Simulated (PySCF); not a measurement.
## Run report: CH8ClPSi2, excited-state calculation

- system: CH8ClPSi2
- method: TDDFT PBE/MINI, vertical, gas phase, core orbitals frozen in the response (PySCF 2.14.0)

The geometry comes from this level: GFN2-xTB. It belongs to a series of runs on one base structure; here: PBE/MINI; 1 states; guess atom.

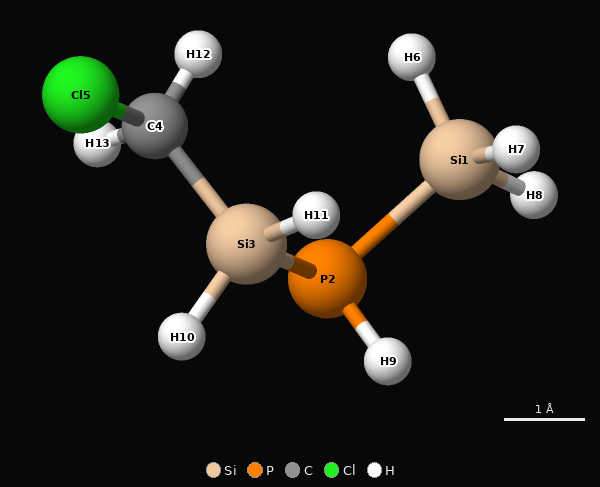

Figure 1. The input geometry (ball-and-stick view, seen at a tilt; atoms are numbered from 1 in the order of the input).

**Input file**
```
{"job": {"kind": "uv", "xc": "PBE", "basis": "MINI", "nstates": 1, "ntriplets": 0, "tda": false, "scf": {"guess": "atom"}}, "charge": 0, "multiplicity": 1}
Si    -2.197582     0.365141     0.673943
P     -0.491821    -0.967412     1.232453
Si     0.872865    -0.814811    -0.528493
C      1.857277     0.800312    -0.265572
Cl     3.046103     0.992378    -1.576965
H     -1.740788     1.740254     0.875408
H     -2.639589     0.193649    -0.712910
H     -3.297077     0.040534     1.581320
H     -1.080799    -2.140491     0.810938
H      1.797228    -1.948933    -0.492123
H      0.225710    -0.742048    -1.843515
H      1.227008     1.687455    -0.283018
H      2.417076     0.794459     0.667416
```

The first line tells a small driver script what to run in PySCF; the rest is the geometry in Å.

Run on 1 CPU thread, shared host.

Run as:
```bash
OMP_NUM_THREADS=1 python <driver script> task.json out
```

**Output**
```
final grid: 101712 points
cycle   1  E = -1415.0517514327  dE =  8.590e-01  |g| = 2.515e-01  |ddm| = 4.850e+00
cycle   2  E = -1415.0601331032  dE = -8.382e-03  |g| = 2.245e-01  |ddm| = 1.450e+00
cycle   3  E = -1415.0839761052  dE = -2.384e-02  |g| = 5.821e-02  |ddm| = 7.113e-01
cycle   4  E = -1415.0852908627  dE = -1.315e-03  |g| = 1.042e-02  |ddm| = 1.400e-01
cycle   5  E = -1415.0853352517  dE = -4.439e-05  |g| = 2.725e-03  |ddm| = 3.013e-02
cycle   6  E = -1415.0853394278  dE = -4.176e-06  |g| = 6.571e-04  |ddm| = 1.049e-02
cycle   7  E = -1415.0853396426  dE = -2.149e-07  |g| = 1.184e-04  |ddm| = 2.084e-03
cycle   8  E = -1415.0853396507  dE = -8.091e-09  |g| = 1.363e-05  |ddm| = 4.042e-04
cycle   9  E = -1415.0853396508  dE = -1.119e-10  |g| = 2.938e-06  |ddm| = 5.829e-05
converged SCF energy = -1415.0853396508

Static polarisability (au): isotropic 71.329, principal 51.816 63.175 98.995

Singlet excitations
state   eV       nm        f      main configurations
  1   5.5301    224.2   0.01446   H->L 0.80, H-2->L 0.08
```

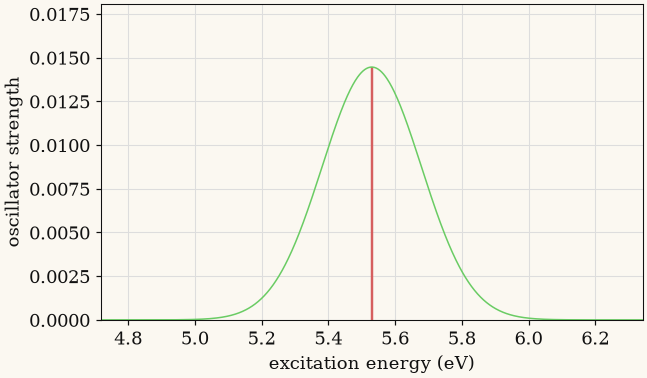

Figure 2. Computed excitations as sticks (degenerate states added up, dark ones marked on the axis), with a Gaussian envelope of 0.35 eV full width at half maximum, scaled to the tallest. Of the 1 states the lowest lies at 5.53 eV (f = 0.014); the strongest line is at 5.53 eV, or 224 nm (f = 0.014).

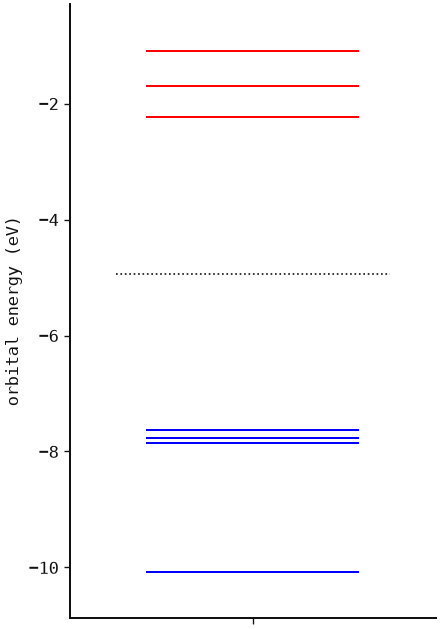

Figure 3. Orbital energies near the frontier; the dotted line parts filled from empty levels, and levels within 0.02 eV of each other stand side by side. Highest filled −7.64 eV, lowest empty −2.23 eV, 5.41 eV apart.

**Results in brief**

```json
{"quantity": "outcome", "value": "converged"}
{"quantity": "total energy", "value": "−1415.085340 hartree"}
{"quantity": "HOMO", "value": "−7.64 eV"}
{"quantity": "LUMO", "value": "−2.23 eV"}
{"quantity": "dipole moment", "value": "1.04 D"}
{"quantity": "mean polarisability", "value": "71.33 a.u."}
{"quantity": "lowest excitation", "value": "5.53 eV"}
{"quantity": "wall time", "value": "4.2 s"}
{"quantity": "peak memory", "value": "0.32 GiB"}
```

Settings chosen away from the usual ones: PBE/MINI; 1 states; guess atom.

Hardware used: one thread of Arm Neoverse V1. The machine was shared with other jobs.
